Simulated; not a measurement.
**Run report: TiSeO, single-point calculation**

TiSeO (slab, 3 atoms in the cell), computed with DFT, HSE06, plane waves, PAW (unnamed code).

The run did not end well. The geometry comes from this level: r2SCAN (a point of a series of strains). It belongs to a series of runs on one base structure; here: uniaxial_y strain -1.0%.

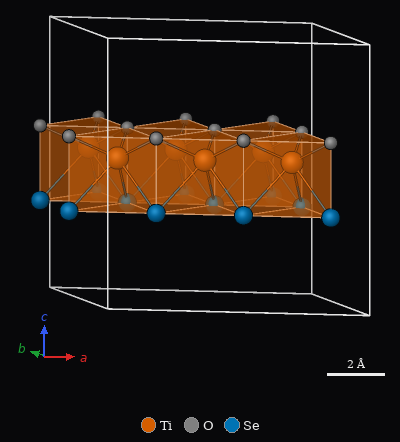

Figure 1. The structure (polyhedral view of the 3 × 2 repeat of the cell, with the vacuum cut short, seen slightly off an axis; polyhedra are completed across the faces of the cell).

## Input
```yaml
crystal:
  lattice:
    - [3.1536084443, 0.0, 0.0]
    - [-1.5768042221, 2.7037939761, 0.0]
    - [0.0, 0.0, 30.1661190832]
  atoms:
    - { symbol: Ti, position: [0.3328206232, 0.6656412465, 0.309092343] }
    - { symbol: O, position: [0.6670020343, 0.3340040685, 0.337344422] }
    - { symbol: Se, position: [0.6668440091, 0.3336880183, 0.2486071062] }
  periodic: [true, true, false]
kpoints:
  mp_grid: { grid: [6, 6, 1] }
  band_path:
    path:
      - [0.0, 0.0, 0.0]
      - [0.5, 0.0, 0.0]
      - [0.3333333333, 0.3333333333, 0.0]
      - [0.35, 0.0, 0.0]
      - [0.338542, 0.328125, 0.0]
    npoints: 1
hamiltonian:
  xc: hse06
scf:
  occupations: { method: fermi_dirac, width: 0.02 }
  n_extra_bands: 4
output:
  forces: true
  stress: true
  eigenvalues: true
  write_density: true
  write_potential: true
  elf: true
  volumetric_format: npy
```

Run on 4 threads of Intel Xeon @ 2.50GHz (Skylake/Cascade Lake), 189 GiB of memory available, shared host.

Run as:
```bash
dft run input.yaml --threads 4 --pin off --max-ram 5529MiB --backend cpu --events-out ev --progress --plain --runs-dir out
```

## What the program printed
```
Warning: output.stress: scf.convergence.dr2_threshold = 1e-7 eV (the SCF's general default) is looser than the 3e-10 eV advised for a printed stress (1e-10 eV for each atom of the cell: 3). What an SCF threshold leaves in a stress goes as its square root, and in the free energy as the threshold itself, and one threshold admits the most on a small cell: of the crystals measured, under no hybrid functional and no lock of the moments, on runs that ended without the residual-converged pass, on stresses that held no estimate of that error, the worst erred by over 100 MPa in a component at 1e-7 eV an atom and by under 5 at 1e-10. Set scf.convergence.dr2_threshold to 3e-10 eV or tighter. The threshold is an SCF's pass mark: one that does not reach it within its budget of iterations ends unconverged, or closes short of it on a stop that the run arms, and scf.convergence.dr2_threshold's page says what that costs each kind of run
Warning: output.stress: scf.exx.energy_threshold = 1e-6 eV is looser than the 3e-8 eV advised for a stress under a hybrid functional (1e-8 eV for each atom of the cell: 3). Every SCF of the exchange loop can meet its threshold on dr2 while the loop round them stops early: no threshold on dr2 bounds what that leaves in the stress. Set scf.exx.energy_threshold to 3e-8 eV or tighter. The threshold is the loop's pass mark: a loop that does not reach it within its budget of cycles ends unconverged, and scf.exx.energy_threshold's page has the law
scf.n_extra_bands = 4 over 17 filled bands (N_el = 34.0): the run solves 21 bands
Engine: dft, x86_64-unknown-linux-gnu
Pseudopotentials: kind: paw
Pseudopotential: Ti, paw, valence charge 12, recommended cutoff 420 eV (normal), Ti.paw
Pseudopotential: O, paw, valence charge 6, recommended cutoff 420 eV (normal), O.paw
Pseudopotential: Se, paw, valence charge 16, recommended cutoff 420 eV (normal), Se.paw
Functional definition: HSE06
  parameter a = 0.25
  parameter omega = 0.11/bohr
  exchange = pbe_x - a*pbe_x_sr(omega) + a*exact_x_sr(omega)
  correlation = pbe_c
Crystal: 3 atoms, lattice volume = 257.218 Å³
Basis set: ecut = 420 eV, 4973 PW (Γ), exchange–correlation on 48×48×432 points (8 copies of the dense FFT grid, shifted against one another)
Bands: 21, of which v1, the nominal top of the filled ones, is band 17 counted from 1 (16 counted from 0)
Symmetry: 2 space group operations
Space group: Cm (ITA 8), of the structure as read, at distance tolerance 6.4e-5 Å
k-points: 13 of 36 (time reversal used)
Non-local potential: Ti, projectors of the file, l = 0: 3, l = 1: 2, l = 2: 3, l = 3: 1
Non-local potential: O, projectors of the file, l = 0: 2, l = 1: 2, l = 2: 1
Non-local potential: Se, projectors of the file, l = 0: 2, l = 1: 2, l = 2: 3, l = 3: 1
PAW form: soft (Blöchl's): semilocal exchange-correlation on the pseudo side does not see the compensation charge
PAW frozen core: Ti, regenerated for the run's functional, and the local potential with it (the file was generated under x = pbe(κ = 0.804, μ = 0.2195149727645171), c = pbe(β = 0.06672455060314922))
PAW frozen core: O, regenerated for the run's functional, and the local potential with it (the file was generated under x = pbe(κ = 0.804, μ = 0.2195149727645171), c = pbe(β = 0.06672455060314922))
PAW frozen core: Se, regenerated for the run's functional, and the local potential with it (the file was generated under x = pbe(κ = 0.804, μ = 0.2195149727645171), c = pbe(β = 0.06672455060314922))
PAW one-centre angular grid: Ti, 590 points (default); XC on 64 Gauss nodes
PAW one-centre angular grid: O, 110 points (default); XC on 96 Gauss nodes
PAW one-centre angular grid: Se, 590 points (default); XC on 64 Gauss nodes
Initial density: superposition of atomic densities (neutral atoms: chi_scale 0, normalization atom), corrected by the library's trained network
Initial wavefunctions: pseudopotential atomic-orbital guess
Functional: x = pbe(κ = 0.804, μ = 0.2195149727645171), c = pbe(β = 0.06672455060314922), warm-up for x = pbe(κ = 0.804, μ = 0.2195149727645171) + 0.25 (exact − pbe) at short range (hse, ω = 0.20786987370883472 Å⁻¹), c = pbe(β = 0.06672455060314922); HSE06 as pw.x's `hse` composes it (authors' and Libxc's form: `xc: wpbeh`)
SCF iter   1: F=—  HF=-8539.044479 eV  |F-HF|=—  |Δ(HF+E_count)|=         —  Δρ=5.54e-3  dr2=2.74e-1  ethr=1.77e-3  ⟨swp⟩=6.1  Hψ=1133  notcnv=0
preconditioner: auto → none  [insulator: Δε(μ)=0.146 eV  Ē_g=8.668 eV  σ=0.020 eV  W_gap=0.95  n_scr=18 (ndim 8)  ℏωp=9.3 eV  f_vac=0.796  D(μ)=0.19/eV (n_scr^D=2)]
SCF iter   2: F=—  HF=-8539.533204 eV  |F-HF|=—  |Δ(HF+E_count)|=   4.89e-1  Δρ=2.16e-2  dr2=7.76e0  ethr=8.07e-4  ⟨swp⟩=6.2  Hψ=877  notcnv=0  defer=3  recentre
SCF iter   3: F=—  HF=-8539.030464 eV  |F-HF|=—  |Δ(HF+E_count)|=   5.03e-1  Δρ=3.94e-3  dr2=1.57e-1  ethr=8.07e-4  ⟨swp⟩=6.2  Hψ=844  notcnv=0
iter 4 solved again at ethr=3.87e-5 eV; its pass at ethr=4.62e-4 eV (dr2=1.32e-2 eV) is discarded
SCF iter   4: F=—  HF=-8539.019278 eV  |F-HF|=—  |Δ(HF+E_count)|=   1.12e-2  Δρ=2.42e-3  dr2=1.07e-2  ethr=3.87e-5  ⟨swp⟩=5.5  Hψ=1270  notcnv=0  defer=13
eigensolver tolerance schedule: the retry pair's looser diagonalisation over-reported the residual by 0.22 of it (diagonalisation noise at 0.25 of the residual, at the tolerance the schedule requests for it); recorded, not acted on — ethr = c·dr2/N_el stays at c = 1.0e-1
SCF iter   5: F=—  HF=-8539.019695 eV  |F-HF|=—  |Δ(HF+E_count)|=   4.17e-4  Δρ=1.00e-3  dr2=1.76e-3  ethr=3.16e-5  ⟨swp⟩=4.2  Hψ=619  notcnv=0  defer=7
SCF iter   6: F=—  HF=-8539.020474 eV  |F-HF|=—  |Δ(HF+E_count)|=   7.80e-4  Δρ=3.42e-4  dr2=1.58e-4  ethr=5.19e-6  ⟨swp⟩=4.4  Hψ=649  notcnv=0  defer=10
SCF iter   7: F=—  HF=-8539.020648 eV  |F-HF|=—  |Δ(HF+E_count)|=   1.74e-4  Δρ=8.87e-5  dr2=7.00e-5  ethr=4.64e-7  ⟨swp⟩=4.3  Hψ=648  notcnv=0  defer=4
SCF iter   8: F=—  HF=-8539.020645 eV  |F-HF|=—  |Δ(HF+E_count)|=   3.44e-6  Δρ=2.19e-5  dr2=8.87e-7  ethr=2.06e-7  ⟨swp⟩=2.8  Hψ=512  notcnv=0  defer=4
SCF iter   9: F=—  HF=-8539.020646 eV  |F-HF|=—  |Δ(HF+E_count)|=   1.28e-6  Δρ=1.81e-5  dr2=4.34e-6  ethr=2.61e-9  ⟨swp⟩=5.8  Hψ=924  notcnv=0
SCF iter  10: F=—  HF=-8539.020646 eV  |F-HF|=—  |Δ(HF+E_count)|=   2.91e-7  Δρ=3.35e-6  dr2=2.90e-8  ethr=2.61e-9  ⟨swp⟩=4.5  Hψ=558  notcnv=0
SCF iter  11: F=—  HF=-8539.020646 eV  |F-HF|=—  |Δ(HF+E_count)|=   1.60e-8  Δρ=1.98e-6  dr2=1.61e-8  ethr=8.53e-11  ⟨swp⟩=4.5  Hψ=703  notcnv=0
SCF iter  12: F=—  HF=-8539.020646 eV  |F-HF|=—  |Δ(HF+E_count)|=   5.46e-9  Δρ=1.12e-6  dr2=4.59e-9  ethr=4.74e-11  ⟨swp⟩=3.6  Hψ=528  notcnv=0
SCF iter  13: F=—  HF=-8539.020646 eV  |F-HF|=—  |Δ(HF+E_count)|=  6.29e-10  Δρ=4.55e-7  dr2=1.02e-9  ethr=1.35e-11  ⟨swp⟩=3.5  Hψ=533  notcnv=0
SCF iter  14: F=-8539.020646 eV  HF=-8539.020646 eV  |F-HF|=1.38e-10  |Δ(HF+E_count)|=   1.54e-9  Δρ=1.18e-7  dr2=8.97e-11  ethr=2.99e-12  ⟨swp⟩=4.5  Hψ=565  notcnv=0
SCF 1 converged in 14 iterations: F = -8539.020646 eV  dr2 = 8.97e-11
  greatest PAW one-centre occupation: 1.000 electrons in one spin orbital (limit 2), on the Se atom at site 2 (counted from 0), in its partial waves of l = 2
Initial density: handed on by an earlier stage of this run
Initial wavefunctions: those handed on with the density
Functional: x = pbe(κ = 0.804, μ = 0.2195149727645171) + 0.25 (exact − pbe) at short range (hse, ω = 0.20786987370883472 Å⁻¹), c = pbe(β = 0.06672455060314922); HSE06 as pw.x's `hse` composes it (authors' and Libxc's form: `xc: wpbeh`)
Exchange kernel: α = 0.2500, screened, ω = 0.2079 Å⁻¹, Wigner–Seitz truncation, v(0) = 1044.1236 eV·Å³, q-mesh 6×6×1, nearest image of the exchange supercell L = 18.78 Å, pair-density grid 15×15×144, without the augmentation charges, whose exchange is taken in its separable form by FFT convolution over the k-point mesh (sized by the pseudopotential files, 20×20×216 at the most)
Frozen-core exchange: fock
iter 1 solved again at ethr=2.56e-3 eV; its pass at ethr=1.00e-1 eV (dr2=8.72e-1 eV) is discarded
SCF iter   1: F=—  HF=-8539.900223 eV  |F-HF|=—  |Δ(HF+E_count)|=         —  Δρ=1.43e-2  dr2=1.21e0  ethr=2.56e-3  ⟨swp⟩=4.9  Hψ=1246  notcnv=0
eigensolver tolerance schedule calibrated: the retry pair's looser diagonalisation under-reported the residual by θ = 0.21 (0.13/decade); ethr = c·dr2/N_el runs at the constant in force after the calibration composes with the one it found (an armed cap, an earlier calibration), c = 5.8e-2
preconditioner: auto → none  [insulator: Δε(μ)=0.870 eV  Ē_g=9.072 eV  σ=0.020 eV  W_gap=1.00  n_scr=18 (ndim 8)  ℏωp=8.7 eV  f_vac=0.795  D(μ)=0.00/eV (n_scr^D=0)]
SCF iter   2: F=—  HF=-8541.097637 eV  |F-HF|=—  |Δ(HF+E_count)|=    1.20e0  Δρ=4.01e-2  dr2=1.66e1  ethr=1.89e-3  ⟨swp⟩=5.2  Hψ=937  notcnv=0  recentre
SCF iter   3: F=—  HF=-8539.774501 eV  |F-HF|=—  |Δ(HF+E_count)|=    1.32e0  Δρ=7.30e-3  dr2=5.17e-1  ethr=1.89e-3  ⟨swp⟩=5.0  Hψ=878  notcnv=0
SCF iter   4: F=—  HF=-8539.725403 eV  |F-HF|=—  |Δ(HF+E_count)|=   4.91e-2  Δρ=2.25e-3  dr2=1.75e-2  ethr=6.97e-4  ⟨swp⟩=4.1  Hψ=649  notcnv=0
SCF iter   5: F=—  HF=-8539.746083 eV  |F-HF|=—  |Δ(HF+E_count)|=   2.07e-2  Δρ=1.09e-3  dr2=7.42e-3  ethr=2.32e-5  ⟨swp⟩=5.2  Hψ=910  notcnv=0
SCF iter   6: F=—  HF=-8539.745189 eV  |F-HF|=—  |Δ(HF+E_count)|=   8.94e-4  Δρ=6.27e-4  dr2=1.96e-3  ethr=1.17e-5  ⟨swp⟩=3.4  Hψ=626  notcnv=0
SCF iter   7: F=—  HF=-8539.745040 eV  |F-HF|=—  |Δ(HF+E_count)|=   1.50e-4  Δρ=2.09e-4  dr2=4.21e-4  ethr=2.36e-6  ⟨swp⟩=4.5  Hψ=722  notcnv=0
SCF iter   8: F=—  HF=-8539.746002 eV  |F-HF|=—  |Δ(HF+E_count)|=   9.63e-4  Δρ=2.90e-4  dr2=6.66e-4  ethr=5.01e-7  ⟨swp⟩=5.0  Hψ=842  notcnv=0
SCF iter   9: F=—  HF=-8539.745930 eV  |F-HF|=—  |Δ(HF+E_count)|=   7.20e-5  Δρ=6.41e-5  dr2=4.89e-5  ethr=5.01e-7  ⟨swp⟩=3.8  Hψ=530  notcnv=0
SCF iter  10: F=—  HF=-8539.746037 eV  |F-HF|=—  |Δ(HF+E_count)|=   1.07e-4  Δρ=1.23e-4  dr2=1.24e-4  ethr=5.15e-8  ⟨swp⟩=5.2  Hψ=728  notcnv=0
SCF iter  11: F=-8539.746023 eV  HF=-8539.746024 eV  |F-HF|=1.00e-6  |Δ(HF+E_count)|=   1.29e-5  Δρ=1.44e-5  dr2=3.74e-6  ethr=5.15e-8  ⟨swp⟩=4.6  Hψ=555  notcnv=0
SCF 2 stopped early in 11 iterations: F = -8539.746023 eV  dr2 = 3.74e-6
  Residual-converged pass: ⟨swp⟩=5.8  Hψ=1046  notcnv=0  max |occ|·‖R‖ = 6.5e-6 eV (tolerance 6.7e-6 eV)  dr2=3.63e-6  dr2_onsite=7.60e-8  max |Δocc| = 3.6e-14
hybrid outer 1: dexx = +2.773e-2 eV, tail = 1.47e-4 eV
Exchange kernel: α = 0.2500, screened, ω = 0.2079 Å⁻¹, Wigner–Seitz truncation, v(0) = 1044.1236 eV·Å³, q-mesh 6×6×1, nearest image of the exchange supercell L = 18.78 Å, pair-density grid 15×15×144, without the augmentation charges, whose exchange is taken in its separable form by FFT convolution over the k-point mesh (sized by the pseudopotential files, 20×20×216 at the most)
Frozen-core exchange: fock
SCF iter   1: F=—  HF=-8539.745639 eV  |F-HF|=—  |Δ(HF+E_count)|=         —  Δρ=3.65e-5  dr2=4.55e-6  ethr=2.16e-6  ⟨swp⟩=6.5  Hψ=681  notcnv=0
preconditioner: auto → none  [insulator: Δε(μ)=0.837 eV  Ē_g=8.562 eV  σ=0.020 eV  W_gap=1.00  n_scr=18 (ndim 8)  ℏωp=8.7 eV  f_vac=0.796  D(μ)=0.00/eV (n_scr^D=0)]
SCF iter   2: F=—  HF=-8539.745644 eV  |F-HF|=—  |Δ(HF+E_count)|=   5.01e-6  Δρ=2.30e-5  dr2=2.88e-6  ethr=1.15e-8  ⟨swp⟩=4.8  Hψ=893  notcnv=0
SCF iter   3: F=—  HF=-8539.745643 eV  |F-HF|=—  |Δ(HF+E_count)|=   3.03e-7  Δρ=8.10e-6  dr2=1.26e-7  ethr=7.94e-9  ⟨swp⟩=2.6  Hψ=503  notcnv=0
SCF iter   4: F=—  HF=-8539.745644 eV  |F-HF|=—  |Δ(HF+E_count)|=   6.24e-7  Δρ=4.28e-6  dr2=2.74e-7  ethr=2.01e-10  ⟨swp⟩=5.6  Hψ=897  notcnv=0  defer=1
SCF iter   5: F=—  HF=-8539.745644 eV  |F-HF|=—  |Δ(HF+E_count)|=   2.93e-8  Δρ=2.10e-6  dr2=4.18e-8  ethr=2.01e-10  ⟨swp⟩=4.5  Hψ=587  notcnv=0
SCF iter   6: F=—  HF=-8539.745644 eV  |F-HF|=—  |Δ(HF+E_count)|=   4.23e-9  Δρ=5.74e-7  dr2=1.41e-8  ethr=1.17e-10  ⟨swp⟩=2.2  Hψ=502  notcnv=0
SCF iter   7: F=—  HF=-8539.745644 eV  |F-HF|=—  |Δ(HF+E_count)|=   7.45e-8  Δρ=1.21e-6  dr2=5.58e-9  ethr=7.44e-12  ⟨swp⟩=6.5  Hψ=849  notcnv=0  defer=1
SCF iter   8: F=—  HF=-8539.745644 eV  |F-HF|=—  |Δ(HF+E_count)|=   1.07e-9  Δρ=2.34e-7  dr2=3.28e-9  ethr=7.44e-12  ⟨swp⟩=3.7  Hψ=556  notcnv=0
SCF iter   9: F=—  HF=-8539.745644 eV  |F-HF|=—  |Δ(HF+E_count)|=   1.22e-8  Δρ=3.49e-7  dr2=2.67e-10  ethr=1.00e-12  ⟨swp⟩=6.0  Hψ=703  notcnv=0
SCF iter  10: F=-8539.745644 eV  HF=-8539.745644 eV  |F-HF|=5.46e-11  |Δ(HF+E_count)|=   2.01e-9  Δρ=2.00e-7  dr2=7.30e-11  ethr=1.00e-12  ⟨swp⟩=5.8  Hψ=587  notcnv=0
SCF 3 converged in 10 iterations: F = -8539.745644 eV  dr2 = 7.30e-11
  Residual-converged pass: ⟨swp⟩=4.2  Hψ=785  notcnv=0  max |occ|·‖R‖ = 2.6e-7 eV (tolerance 2.7e-7 eV)  dr2=7.16e-11  dr2_onsite=1.56e-11  max |Δocc| = 4.4e-18
hybrid outer 2: dexx = +7.410e-6 eV, tail = 5.53e-8 eV, Δε = 2.87e-3 eV (about 8.23e-5 eV left of the loop's levels), ΔF = 1.92e-2 eV/Å (tail 2.27e-3)
Exchange kernel: α = 0.2500, screened, ω = 0.2079 Å⁻¹, Wigner–Seitz truncation, v(0) = 1044.1236 eV·Å³, q-mesh 6×6×1, nearest image of the exchange supercell L = 18.78 Å, pair-density grid 15×15×144, without the augmentation charges, whose exchange is taken in its separable form by FFT convolution over the k-point mesh (sized by the pseudopotential files, 20×20×216 at the most)
Frozen-core exchange: fock
SCF iter   1: F=—  HF=-8539.745644 eV  |F-HF|=—  |Δ(HF+E_count)|=         —  Δρ=1.40e-6  dr2=4.69e-9  ethr=8.14e-10  ⟨swp⟩=9.4  Hψ=777  notcnv=0
preconditioner: auto → none  [insulator: Δε(μ)=0.837 eV  Ē_g=8.561 eV  σ=0.020 eV  W_gap=1.00  n_scr=18 (ndim 8)  ℏωp=8.7 eV  f_vac=0.796  D(μ)=0.00/eV (n_scr^D=0)]
SCF iter   2: F=—  HF=-8539.745644 eV  |F-HF|=—  |Δ(HF+E_count)|=   8.90e-9  Δρ=1.83e-6  dr2=2.33e-8  ethr=1.21e-11  ⟨swp⟩=5.9  Hψ=857  notcnv=0  defer=4
SCF iter   3: F=—  HF=-8539.745644 eV  |F-HF|=—  |Δ(HF+E_count)|=  6.69e-10  Δρ=1.14e-6  dr2=1.69e-8  ethr=1.21e-11  ⟨swp⟩=5.5  Hψ=681  notcnv=0  defer=1
SCF iter   4: F=—  HF=-8539.745644 eV  |F-HF|=—  |Δ(HF+E_count)|=   1.61e-9  Δρ=5.67e-7  dr2=1.43e-9  ethr=1.21e-11  ⟨swp⟩=4.5  Hψ=593  notcnv=0  defer=4
SCF iter   5: F=-8539.745644 eV  HF=-8539.745644 eV  |F-HF|=4.55e-11  |Δ(HF+E_count)|=  2.46e-10  Δρ=1.79e-7  dr2=1.59e-10  ethr=4.05e-12  ⟨swp⟩=5.0  Hψ=601  notcnv=0  defer=11
SCF 4 converged in 5 iterations: F = -8539.745644 eV  dr2 = 1.59e-10
  Residual-converged pass: ⟨swp⟩=4.9  Hψ=842  notcnv=0  max |occ|·‖R‖ = 2.6e-7 eV (tolerance 2.7e-7 eV)  dr2=1.43e-10  dr2_onsite=1.07e-11  max |Δocc| = 5.5e-19
```

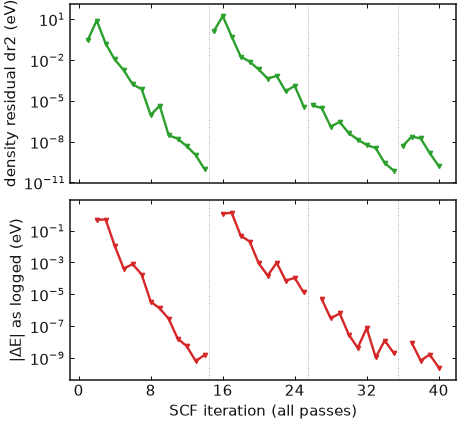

Figure 2. Convergence of the self-consistent field: density residual dr2 and size of the energy change against the SCF iteration. The run starts with a semilocal functional; after that each stretch between dotted lines is one SCF of the hybrid functional between two exact rebuilds of the exchange operator by the outer loop. Early passes are stopped at a loose threshold. The passes take 14, 11, 10 and 5 iterations.

```
hybrid outer 3: dexx = +1.426e-8 eV, tail = 4.02e-10 eV, Δε = 7.30e-5 eV (about 6.78e-6 eV left of the loop's levels), ΔF = 3.39e-4 eV/Å (tail 2.33e-4)
NSCF: frozen V_eff on 5 k-points
```

## Outcome

- outcome: stopped at the time limit
- wall time: 7.7 min (CPU time 25 min)
- peak memory: 2.2 GiB

## What went wrong

The run was cut off by its time limit, so the output is incomplete. Warnings of the run: the exchange loop's threshold is looser than advised for the stress; the SCF threshold is looser than advised for the printed stress.
